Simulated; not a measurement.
**Molecular dynamics, with input and output: CH$_{5}$AlO (part 1 of 6)**

- system: CH$_{5}$AlO
- method: RKS PBE/def2-SVP

It belongs to a series of runs on one base structure; here: dynamics from the start. Figures and captions count atoms from 1; the log counts them from 0 in places.

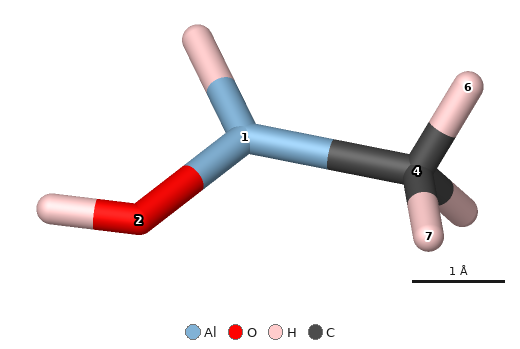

*The starting structure (stick view, seen at a tilt; atoms are numbered from 1 in the order of the input). Sticks mark near contacts.*

Bond lengths as drawn: Al–C 1.95 Å, Al–H 1.61 Å, Al–O 1.73 Å, C–H 1.11 Å and H–O 0.97 Å.

### Input
```yaml
crystal:
  periodic: [false, false, false]
  atoms:
    - { symbol: Al, position_ang: [-0.031924, -0.100326, -0.047854] }
    - { symbol: O, position_ang: [-0.020776, 0.05807, 1.671332] }
    - { symbol: H, position_ang: [-0.830749, 0.012394, 2.203702] }
    - { symbol: C, position_ang: [1.696083, 0.008048, -0.955448] }
    - { symbol: H, position_ang: [1.946972, -0.958945, -1.443789] }
    - { symbol: H, position_ang: [1.684869, 0.772383, -1.762035] }
    - { symbol: H, position_ang: [2.517372, 0.257339, -0.252989] }
    - { symbol: H, position_ang: [-1.435649, -0.330463, -0.791618] }
basis:
  gaussian: { orbitals: def2-SVP }
hamiltonian:
  xc: pbe
md:
  timestep: 0.5
  n_steps: 300
  ensemble: nve
  temperature: 300.0
  initial_velocities: maxwell_boltzmann
  seed: 968216
```

Run as:
```bash
dft run input.yaml --threads 1 --pin off --max-ram 2048MiB --backend cpu --events-out ev --progress --plain --runs-dir out
```

### Output
```
Engine: dft, aarch64-unknown-linux-gnu
Functional definition: PBE
  parameter kappa = 0.804
  parameter beta = 0.06672455060314922
  exchange = pbe_x(kappa = kappa, mu = beta*pi^2/3)
  correlation = pbe_c(beta = beta)
784 factors; their error is unknown
mean field evaluation 1: about -9738.5184 eV, gradient 7.9e1 eV
mean field evaluation 2: about -9671.6278 eV, gradient 1.7e2 eV
mean field evaluation 4: about -9751.2228 eV, gradient 1.4e1 eV
mean field evaluation 8: about -9751.7262 eV, gradient 1.4e-1 eV
mean field evaluation 16: about -9751.6942 eV, gradient 3.7e-5 eV
mean field -9751.69416759 eV, -358.3681507233 hartree, gradient 3.7e-5 eV, S^2 0.000000; 0 other end points of the search recorded, 0 dependent functions left out
the calculation of the forces begins
reference -9751.69420416 eV, -358.3681520671 hartree; 16, 16 occupied and 55, 55 virtual orbitals, 784 factors
md step     0: t =     0.00 fs  T =   300.0 K  F+E_penalty+E_count = -9751.69416759 eV  E_kin = 0.232668 eV  conserved = -9751.46149959 eV  (25 SCF iters)
these checks for a lower state are left out or cut short: starts, cluster_reference, orbital_swaps, neighbouring_geometries, increment
784 factors; their error is unknown
mean field -9751.68992616 eV, -358.3679948537 hartree, gradient 1.9e-5 eV, S^2 0.000000; 0 other end points of the search recorded, 0 dependent functions left out
the calculation of the forces begins
reference -9751.68996275 eV, -358.3679961983 hartree; 16, 16 occupied and 55, 55 virtual orbitals, 784 factors
md step     1: t =     0.50 fs  T =   294.6 K  F+E_penalty+E_count = -9751.68992616 eV  E_kin = 0.228493 eV  conserved = -9751.46143342 eV  (28 SCF iters)
[... from here on the SCF iterations and repeated set-up lines of each step are left out, up to the last step ...]
md step     2: t =     1.00 fs  T =   279.4 K  F+E_penalty+E_count = -9751.67790901 eV  E_kin = 0.216687 eV  conserved = -9751.46122153 eV  (28 SCF iters)
md step     3: t =     1.50 fs  T =   258.5 K  F+E_penalty+E_count = -9751.66143060 eV  E_kin = 0.200504 eV  conserved = -9751.46092695 eV  (28 SCF iters)
md step     4: t =     2.00 fs  T =   237.7 K  F+E_penalty+E_count = -9751.64504655 eV  E_kin = 0.184387 eV  conserved = -9751.46065924 eV  (27 SCF iters)
md step     5: t =     2.50 fs  T =   222.2 K  F+E_penalty+E_count = -9751.63287387 eV  E_kin = 0.172347 eV  conserved = -9751.46052731 eV  (28 SCF iters)
md step     6: t =     3.00 fs  T =   214.5 K  F+E_penalty+E_count = -9751.62694285 eV  E_kin = 0.166361 eV  conserved = -9751.46058213 eV  (28 SCF iters)
md step     7: t =     3.50 fs  T =   213.6 K  F+E_penalty+E_count = -9751.62642662 eV  E_kin = 0.165638 eV  conserved = -9751.46078868 eV  (28 SCF iters)
md step     8: t =     4.00 fs  T =   215.5 K  F+E_penalty+E_count = -9751.62815818 eV  E_kin = 0.167110 eV  conserved = -9751.46104825 eV  (28 SCF iters)
md step     9: t =     4.50 fs  T =   215.1 K  F+E_penalty+E_count = -9751.62811293 eV  E_kin = 0.166860 eV  conserved = -9751.46125321 eV  (28 SCF iters)
md step    10: t =     5.00 fs  T =   208.5 K  F+E_penalty+E_count = -9751.62305531 eV  E_kin = 0.161720 eV  conserved = -9751.46133506 eV  (28 SCF iters)
md step    11: t =     5.50 fs  T =   193.8 K  F+E_penalty+E_count = -9751.61162132 eV  E_kin = 0.150340 eV  conserved = -9751.46128168 eV  (28 SCF iters)
md step    12: t =     6.00 fs  T =   172.0 K  F+E_penalty+E_count = -9751.59454821 eV  E_kin = 0.133422 eV  conserved = -9751.46112649 eV  (28 SCF iters)
md step    13: t =     6.50 fs  T =   146.0 K  F+E_penalty+E_count = -9751.57419329 eV  E_kin = 0.113269 eV  conserved = -9751.46092447 eV  (28 SCF iters)
md step    14: t =     7.00 fs  T =   119.9 K  F+E_penalty+E_count = -9751.55369242 eV  E_kin = 0.092962 eV  conserved = -9751.46073069 eV  (28 SCF iters)
md step    15: t =     7.50 fs  T =    97.4 K  F+E_penalty+E_count = -9751.53609054 eV  E_kin = 0.075503 eV  conserved = -9751.46058766 eV  (28 SCF iters)
md step    16: t =     8.00 fs  T =    81.4 K  F+E_penalty+E_count = -9751.52365313 eV  E_kin = 0.063132 eV  conserved = -9751.46052121 eV  (28 SCF iters)
md step    17: t =     8.50 fs  T =    73.4 K  F+E_penalty+E_count = -9751.51743838 eV  E_kin = 0.056897 eV  conserved = -9751.46054116 eV  (26 SCF iters)
md step    18: t =     9.00 fs  T =    72.8 K  F+E_penalty+E_count = -9751.51713073 eV  E_kin = 0.056488 eV  conserved = -9751.46064283 eV  (28 SCF iters)
md step    19: t =     9.50 fs  T =    77.8 K  F+E_penalty+E_count = -9751.52111669 eV  E_kin = 0.060308 eV  conserved = -9751.46080835 eV  (28 SCF iters)
md step    20: t =    10.00 fs  T =    84.8 K  F+E_penalty+E_count = -9751.52679243 eV  E_kin = 0.065788 eV  conserved = -9751.46100426 eV  (28 SCF iters)
md step    21: t =    10.50 fs  T =    90.2 K  F+E_penalty+E_count = -9751.53111301 eV  E_kin = 0.069930 eV  conserved = -9751.46118302 eV  (28 SCF iters)
md step    22: t =    11.00 fs  T =    90.3 K  F+E_penalty+E_count = -9751.53135668 eV  E_kin = 0.070067 eV  conserved = -9751.46128920 eV  (28 SCF iters)
md step    23: t =    11.50 fs  T =    83.4 K  F+E_penalty+E_count = -9751.52598986 eV  E_kin = 0.064715 eV  conserved = -9751.46127526 eV  (28 SCF iters)
md step    24: t =    12.00 fs  T =    70.0 K  F+E_penalty+E_count = -9751.51537929 eV  E_kin = 0.054254 eV  conserved = -9751.46112518 eV  (28 SCF iters)
md step    25: t =    12.50 fs  T =    53.0 K  F+E_penalty+E_count = -9751.50199385 eV  E_kin = 0.041119 eV  conserved = -9751.46087503 eV  (28 SCF iters)
md step    26: t =    13.00 fs  T =    37.6 K  F+E_penalty+E_count = -9751.48980517 eV  E_kin = 0.029193 eV  conserved = -9751.46061250 eV  (28 SCF iters)
md step    27: t =    13.50 fs  T =    29.0 K  F+E_penalty+E_count = -9751.48292074 eV  E_kin = 0.022476 eV  conserved = -9751.46044426 eV  (28 SCF iters)
md step    28: t =    14.00 fs  T =    30.3 K  F+E_penalty+E_count = -9751.48395580 eV  E_kin = 0.023513 eV  conserved = -9751.46044286 eV  (22 SCF iters)
md step    29: t =    14.50 fs  T =    41.7 K  F+E_penalty+E_count = -9751.49293521 eV  E_kin = 0.032328 eV  conserved = -9751.46060708 eV  (22 SCF iters)
md step    30: t =    15.00 fs  T =    59.9 K  F+E_penalty+E_count = -9751.50730771 eV  E_kin = 0.046443 eV  conserved = -9751.46086465 eV  (28 SCF iters)
md step    31: t =    15.50 fs  T =    79.8 K  F+E_penalty+E_count = -9751.52303580 eV  E_kin = 0.061922 eV  conserved = -9751.46111368 eV  (28 SCF iters)
md step    32: t =    16.00 fs  T =    96.6 K  F+E_penalty+E_count = -9751.53615513 eV  E_kin = 0.074883 eV  conserved = -9751.46127169 eV  (28 SCF iters)
md step    33: t =    16.50 fs  T =   106.7 K  F+E_penalty+E_count = -9751.54407198 eV  E_kin = 0.082770 eV  conserved = -9751.46130183 eV  (28 SCF iters)
md step    34: t =    17.00 fs  T =   109.5 K  F+E_penalty+E_count = -9751.54617138 eV  E_kin = 0.084957 eV  conserved = -9751.46121413 eV  (28 SCF iters)
md step    35: t =    17.50 fs  T =   106.6 K  F+E_penalty+E_count = -9751.54370764 eV  E_kin = 0.082660 eV  conserved = -9751.46104810 eV  (28 SCF iters)
md step    36: t =    18.00 fs  T =   101.0 K  F+E_penalty+E_count = -9751.53921228 eV  E_kin = 0.078358 eV  conserved = -9751.46085434 eV  (26 SCF iters)
md step    37: t =    18.50 fs  T =    96.7 K  F+E_penalty+E_count = -9751.53570087 eV  E_kin = 0.075020 eV  conserved = -9751.46068124 eV  (28 SCF iters)
md step    38: t =    19.00 fs  T =    97.1 K  F+E_penalty+E_count = -9751.53589608 eV  E_kin = 0.075329 eV  conserved = -9751.46056729 eV  (28 SCF iters)
md step    39: t =    19.50 fs  T =   104.5 K  F+E_penalty+E_count = -9751.54159931 eV  E_kin = 0.081062 eV  conserved = -9751.46053748 eV  (28 SCF iters)
md step    40: t =    20.00 fs  T =   119.5 K  F+E_penalty+E_count = -9751.55328194 eV  E_kin = 0.092681 eV  conserved = -9751.46060071 eV  (28 SCF iters)
md step    41: t =    20.50 fs  T =   140.8 K  F+E_penalty+E_count = -9751.56994099 eV  E_kin = 0.109193 eV  conserved = -9751.46074819 eV  (28 SCF iters)
md step    42: t =    21.00 fs  T =   165.4 K  F+E_penalty+E_count = -9751.58924996 eV  E_kin = 0.128298 eV  conserved = -9751.46095178 eV  (28 SCF iters)
md step    43: t =    21.50 fs  T =   189.4 K  F+E_penalty+E_count = -9751.60802282 eV  E_kin = 0.146858 eV  conserved = -9751.46116484 eV  (28 SCF iters)
md step    44: t =    22.00 fs  T =   208.4 K  F+E_penalty+E_count = -9751.62296647 eV  E_kin = 0.161638 eV  conserved = -9751.46132832 eV  (28 SCF iters)
md step    45: t =    22.50 fs  T =   219.5 K  F+E_penalty+E_count = -9751.63161252 eV  E_kin = 0.170228 eV  conserved = -9751.46138491 eV  (28 SCF iters)
md step    46: t =    23.00 fs  T =   221.6 K  F+E_penalty+E_count = -9751.63319452 eV  E_kin = 0.171893 eV  conserved = -9751.46130163 eV  (28 SCF iters)
md step    47: t =    23.50 fs  T =   216.7 K  F+E_penalty+E_count = -9751.62912170 eV  E_kin = 0.168028 eV  conserved = -9751.46109342 eV  (28 SCF iters)
md step    48: t =    24.00 fs  T =   208.7 K  F+E_penalty+E_count = -9751.62270420 eV  E_kin = 0.161872 eV  conserved = -9751.46083206 eV  (28 SCF iters)
md step    49: t =    24.50 fs  T =   202.9 K  F+E_penalty+E_count = -9751.61802261 eV  E_kin = 0.157398 eV  conserved = -9751.46062505 eV  (28 SCF iters)
md step    50: t =    25.00 fs  T =   203.4 K  F+E_penalty+E_count = -9751.61828439 eV  E_kin = 0.157719 eV  conserved = -9751.46056500 eV  (28 SCF iters)
md step    51: t =    25.50 fs  T =   211.1 K  F+E_penalty+E_count = -9751.62442106 eV  E_kin = 0.163741 eV  conserved = -9751.46068001 eV  (28 SCF iters)
md step    52: t =    26.00 fs  T =   224.0 K  F+E_penalty+E_count = -9751.63466883 eV  E_kin = 0.173751 eV  conserved = -9751.46091744 eV  (28 SCF iters)
md step    53: t =    26.50 fs  T =   237.5 K  F+E_penalty+E_count = -9751.64535949 eV  E_kin = 0.184184 eV  conserved = -9751.46117587 eV  (28 SCF iters)
md step    54: t =    27.00 fs  T =   246.4 K  F+E_penalty+E_count = -9751.65245944 eV  E_kin = 0.191101 eV  conserved = -9751.46135849 eV  (28 SCF iters)
md step    55: t =    27.50 fs  T =   247.1 K  F+E_penalty+E_count = -9751.65306449 eV  E_kin = 0.191652 eV  conserved = -9751.46141266 eV  (26 SCF iters)
md step    56: t =    28.00 fs  T =   238.4 K  F+E_penalty+E_count = -9751.64624521 eV  E_kin = 0.184907 eV  conserved = -9751.46133827 eV  (28 SCF iters)
md step    57: t =    28.50 fs  T =   221.7 K  F+E_penalty+E_count = -9751.63308945 eV  E_kin = 0.171917 eV  conserved = -9751.46117248 eV  (28 SCF iters)
md step    58: t =    29.00 fs  T =   200.1 K  F+E_penalty+E_count = -9751.61615113 eV  E_kin = 0.155183 eV  conserved = -9751.46096777 eV  (28 SCF iters)
md step    59: t =    29.50 fs  T =   177.8 K  F+E_penalty+E_count = -9751.59863670 eV  E_kin = 0.137862 eV  conserved = -9751.46077441 eV  (28 SCF iters)
md step    60: t =    30.00 fs  T =   158.6 K  F+E_penalty+E_count = -9751.58360421 eV  E_kin = 0.122973 eV  conserved = -9751.46063124 eV  (28 SCF iters)
md step    61: t =    30.50 fs  T =   145.4 K  F+E_penalty+E_count = -9751.57332998 eV  E_kin = 0.112767 eV  conserved = -9751.46056306 eV  (28 SCF iters)
md step    62: t =    31.00 fs  T =   139.7 K  F+E_penalty+E_count = -9751.56889986 eV  E_kin = 0.108319 eV  conserved = -9751.46058061 eV  (28 SCF iters)
md step    63: t =    31.50 fs  T =   141.0 K  F+E_penalty+E_count = -9751.57003347 eV  E_kin = 0.109353 eV  conserved = -9751.46068072 eV  (28 SCF iters)
md step    64: t =    32.00 fs  T =   147.4 K  F+E_penalty+E_count = -9751.57514343 eV  E_kin = 0.114298 eV  conserved = -9751.46084511 eV  (27 SCF iters)
md step    65: t =    32.50 fs  T =   155.5 K  F+E_penalty+E_count = -9751.58164575 eV  E_kin = 0.120607 eV  conserved = -9751.46103856 eV  (28 SCF iters)
md step    66: t =    33.00 fs  T =   161.6 K  F+E_penalty+E_count = -9751.58653900 eV  E_kin = 0.125329 eV  conserved = -9751.46120989 eV  (28 SCF iters)
md step    67: t =    33.50 fs  T =   162.4 K  F+E_penalty+E_count = -9751.58722060 eV  E_kin = 0.125920 eV  conserved = -9751.46130106 eV  (29 SCF iters)
md step    68: t =    34.00 fs  T =   156.2 K  F+E_penalty+E_count = -9751.58238508 eV  E_kin = 0.121118 eV  conserved = -9751.46126698 eV  (29 SCF iters)
md step    69: t =    34.50 fs  T =   143.9 K  F+E_penalty+E_count = -9751.57269066 eV  E_kin = 0.111589 eV  conserved = -9751.46110203 eV  (28 SCF iters)
md step    70: t =    35.00 fs  T =   128.9 K  F+E_penalty+E_count = -9751.56080121 eV  E_kin = 0.099944 eV  conserved = -9751.46085733 eV  (28 SCF iters)
md step    71: t =    35.50 fs  T =   116.0 K  F+E_penalty+E_count = -9751.55056706 eV  E_kin = 0.089938 eV  conserved = -9751.46062954 eV  (28 SCF iters)
md step    72: t =    36.00 fs  T =   109.6 K  F+E_penalty+E_count = -9751.54553628 eV  E_kin = 0.085019 eV  conserved = -9751.46051751 eV  (28 SCF iters)
md step    73: t =    36.50 fs  T =   112.0 K  F+E_penalty+E_count = -9751.54745532 eV  E_kin = 0.086886 eV  conserved = -9751.46056909 eV  (29 SCF iters)
md step    74: t =    37.00 fs  T =   122.2 K  F+E_penalty+E_count = -9751.55553926 eV  E_kin = 0.094782 eV  conserved = -9751.46075679 eV  (26 SCF iters)
md step    75: t =    37.50 fs  T =   136.5 K  F+E_penalty+E_count = -9751.56687476 eV  E_kin = 0.105877 eV  conserved = -9751.46099816 eV  (28 SCF iters)
md step    76: t =    38.00 fs  T =   150.2 K  F+E_penalty+E_count = -9751.57766569 eV  E_kin = 0.116464 eV  conserved = -9751.46120204 eV  (27 SCF iters)
md step    77: t =    38.50 fs  T =   159.0 K  F+E_penalty+E_count = -9751.58463990 eV  E_kin = 0.123333 eV  conserved = -9751.46130739 eV  (28 SCF iters)
md step    78: t =    39.00 fs  T =   160.8 K  F+E_penalty+E_count = -9751.58602397 eV  E_kin = 0.124727 eV  conserved = -9751.46129672 eV  (29 SCF iters)
md step    79: t =    39.50 fs  T =   155.6 K  F+E_penalty+E_count = -9751.58185691 eV  E_kin = 0.120668 eV  conserved = -9751.46118886 eV  (29 SCF iters)
md step    80: t =    40.00 fs  T =   145.3 K  F+E_penalty+E_count = -9751.57373231 eV  E_kin = 0.112709 eV  conserved = -9751.46102288 eV  (28 SCF iters)
md step    81: t =    40.50 fs  T =   133.3 K  F+E_penalty+E_count = -9751.56419647 eV  E_kin = 0.103351 eV  conserved = -9751.46084505 eV  (28 SCF iters)
md step    82: t =    41.00 fs  T =   122.9 K  F+E_penalty+E_count = -9751.55601517 eV  E_kin = 0.095316 eV  conserved = -9751.46069910 eV  (28 SCF iters)
md step    83: t =    41.50 fs  T =   117.1 K  F+E_penalty+E_count = -9751.55147071 eV  E_kin = 0.090851 eV  conserved = -9751.46061944 eV  (28 SCF iters)
md step    84: t =    42.00 fs  T =   117.6 K  F+E_penalty+E_count = -9751.55180716 eV  E_kin = 0.091181 eV  conserved = -9751.46062566 eV  (28 SCF iters)
md step    85: t =    42.50 fs  T =   124.0 K  F+E_penalty+E_count = -9751.55691686 eV  E_kin = 0.096198 eV  conserved = -9751.46071861 eV  (28 SCF iters)
md step    86: t =    43.00 fs  T =   134.7 K  F+E_penalty+E_count = -9751.56533433 eV  E_kin = 0.104456 eV  conserved = -9751.46087824 eV  (28 SCF iters)
md step    87: t =    43.50 fs  T =   146.3 K  F+E_penalty+E_count = -9751.57456743 eV  E_kin = 0.113503 eV  conserved = -9751.46106472 eV  (28 SCF iters)
md step    88: t =    44.00 fs  T =   155.4 K  F+E_penalty+E_count = -9751.58174007 eV  E_kin = 0.120516 eV  conserved = -9751.46122431 eV  (28 SCF iters)
md step    89: t =    44.50 fs  T =   158.8 K  F+E_penalty+E_count = -9751.58444123 eV  E_kin = 0.123139 eV  conserved = -9751.46130229 eV  (28 SCF iters)
md step    90: t =    45.00 fs  T =   155.1 K  F+E_penalty+E_count = -9751.58156807 eV  E_kin = 0.120305 eV  conserved = -9751.46126268 eV  (28 SCF iters)
md step    91: t =    45.50 fs  T =   145.4 K  F+E_penalty+E_count = -9751.57385372 eV  E_kin = 0.112744 eV  conserved = -9751.46110953 eV  (28 SCF iters)
md step    92: t =    46.00 fs  T =   132.6 K  F+E_penalty+E_count = -9751.56376938 eV  E_kin = 0.102874 eV  conserved = -9751.46089547 eV  (28 SCF iters)
md step    93: t =    46.50 fs  T =   121.2 K  F+E_penalty+E_count = -9751.55469256 eV  E_kin = 0.093988 eV  conserved = -9751.46070459 eV  (26 SCF iters)
md step    94: t =    47.00 fs  T =   114.8 K  F+E_penalty+E_count = -9751.54961277 eV  E_kin = 0.089000 eV  conserved = -9751.46061323 eV  (28 SCF iters)
md step    95: t =    47.50 fs  T =   115.2 K  F+E_penalty+E_count = -9751.54996936 eV  E_kin = 0.089319 eV  conserved = -9751.46065083 eV  (28 SCF iters)
md step    96: t =    48.00 fs  T =   121.7 K  F+E_penalty+E_count = -9751.55519708 eV  E_kin = 0.094408 eV  conserved = -9751.46078910 eV  (29 SCF iters)
md step    97: t =    48.50 fs  T =   131.8 K  F+E_penalty+E_count = -9751.56314456 eV  E_kin = 0.102180 eV  conserved = -9751.46096409 eV  (28 SCF iters)
md step    98: t =    49.00 fs  T =   141.7 K  F+E_penalty+E_count = -9751.57104508 eV  E_kin = 0.109934 eV  conserved = -9751.46111150 eV  (29 SCF iters)
md step    99: t =    49.50 fs  T =   148.7 K  F+E_penalty+E_count = -9751.57651637 eV  E_kin = 0.115325 eV  conserved = -9751.46119135 eV  (29 SCF iters)
md step   100: t =    50.00 fs  T =   150.9 K  F+E_penalty+E_count = -9751.57820876 eV  E_kin = 0.117016 eV  conserved = -9751.46119294 eV  (29 SCF iters)
md step   101: t =    50.50 fs  T =   148.1 K  F+E_penalty+E_count = -9751.57600293 eV  E_kin = 0.114875 eV  conserved = -9751.46112753 eV  (29 SCF iters)
md step   102: t =    51.00 fs  T =   141.6 K  F+E_penalty+E_count = -9751.57085516 eV  E_kin = 0.109837 eV  conserved = -9751.46101811 eV  (29 SCF iters)
md step   103: t =    51.50 fs  T =   133.5 K  F+E_penalty+E_count = -9751.56444256 eV  E_kin = 0.103551 eV  conserved = -9751.46089202 eV  (29 SCF iters)
md step   104: t =    52.00 fs  T =   126.3 K  F+E_penalty+E_count = -9751.55872629 eV  E_kin = 0.097949 eV  conserved = -9751.46077691 eV  (29 SCF iters)
md step   105: t =    52.50 fs  T =   122.2 K  F+E_penalty+E_count = -9751.55550450 eV  E_kin = 0.094807 eV  conserved = -9751.46069798 eV  (29 SCF iters)
md step   106: t =    53.00 fs  T =   122.9 K  F+E_penalty+E_count = -9751.55600502 eV  E_kin = 0.095330 eV  conserved = -9751.46067487 eV  (29 SCF iters)
md step   107: t =    53.50 fs  T =   128.8 K  F+E_penalty+E_count = -9751.56057291 eV  E_kin = 0.099856 eV  conserved = -9751.46071729 eV  (29 SCF iters)
md step   108: t =    54.00 fs  T =   138.9 K  F+E_penalty+E_count = -9751.56852185 eV  E_kin = 0.107701 eV  conserved = -9751.46082073 eV  (29 SCF iters)
md step   109: t =    54.50 fs  T =   151.2 K  F+E_penalty+E_count = -9751.57821834 eV  E_kin = 0.117255 eV  conserved = -9751.46096311 eV  (29 SCF iters)
md step   110: t =    55.00 fs  T =   162.9 K  F+E_penalty+E_count = -9751.58744064 eV  E_kin = 0.126334 eV  conserved = -9751.46110648 eV  (29 SCF iters)
md step   111: t =    55.50 fs  T =   171.2 K  F+E_penalty+E_count = -9751.59398111 eV  E_kin = 0.132776 eV  conserved = -9751.46120506 eV  (29 SCF iters)
md step   112: t =    56.00 fs  T =   174.2 K  F+E_penalty+E_count = -9751.59635565 eV  E_kin = 0.135134 eV  conserved = -9751.46122116 eV  (26 SCF iters)
md step   113: t =    56.50 fs  T =   171.8 K  F+E_penalty+E_count = -9751.59437633 eV  E_kin = 0.133233 eV  conserved = -9751.46114285 eV  (28 SCF iters)
md step   114: t =    57.00 fs  T =   165.5 K  F+E_penalty+E_count = -9751.58931721 eV  E_kin = 0.128323 eV  conserved = -9751.46099470 eV  (28 SCF iters)
md step   115: t =    57.50 fs  T =   158.2 K  F+E_penalty+E_count = -9751.58352228 eV  E_kin = 0.122691 eV  conserved = -9751.46083135 eV  (28 SCF iters)
md step   116: t =    58.00 fs  T =   153.2 K  F+E_penalty+E_count = -9751.57956138 eV  E_kin = 0.118848 eV  conserved = -9751.46071380 eV  (28 SCF iters)
md step   117: t =    58.50 fs  T =   152.9 K  F+E_penalty+E_count = -9751.57928948 eV  E_kin = 0.118607 eV  conserved = -9751.46068218 eV  (28 SCF iters)
md step   118: t =    59.00 fs  T =   157.9 K  F+E_penalty+E_count = -9751.58322027 eV  E_kin = 0.122479 eV  conserved = -9751.46074093 eV  (28 SCF iters)
md step   119: t =    59.50 fs  T =   167.1 K  F+E_penalty+E_count = -9751.59044249 eV  E_kin = 0.129580 eV  conserved = -9751.46086292 eV  (28 SCF iters)
md step   120: t =    60.00 fs  T =   178.0 K  F+E_penalty+E_count = -9751.59902849 eV  E_kin = 0.138024 eV  conserved = -9751.46100496 eV  (28 SCF iters)
md step   121: t =    60.50 fs  T =   187.7 K  F+E_penalty+E_count = -9751.60670413 eV  E_kin = 0.145580 eV  conserved = -9751.46112446 eV  (28 SCF iters)
md step   122: t =    61.00 fs  T =   193.8 K  F+E_penalty+E_count = -9751.61152558 eV  E_kin = 0.150335 eV  conserved = -9751.46119013 eV  (28 SCF iters)
```

Cost: the PBE/def2-SVP dynamics run behind this (8 atoms in its input) took 8.4 min (wall time) on one thread of Arm Neoverse V1, with a peak memory of 0.11 GiB. The host was shared, and the program was a development build.
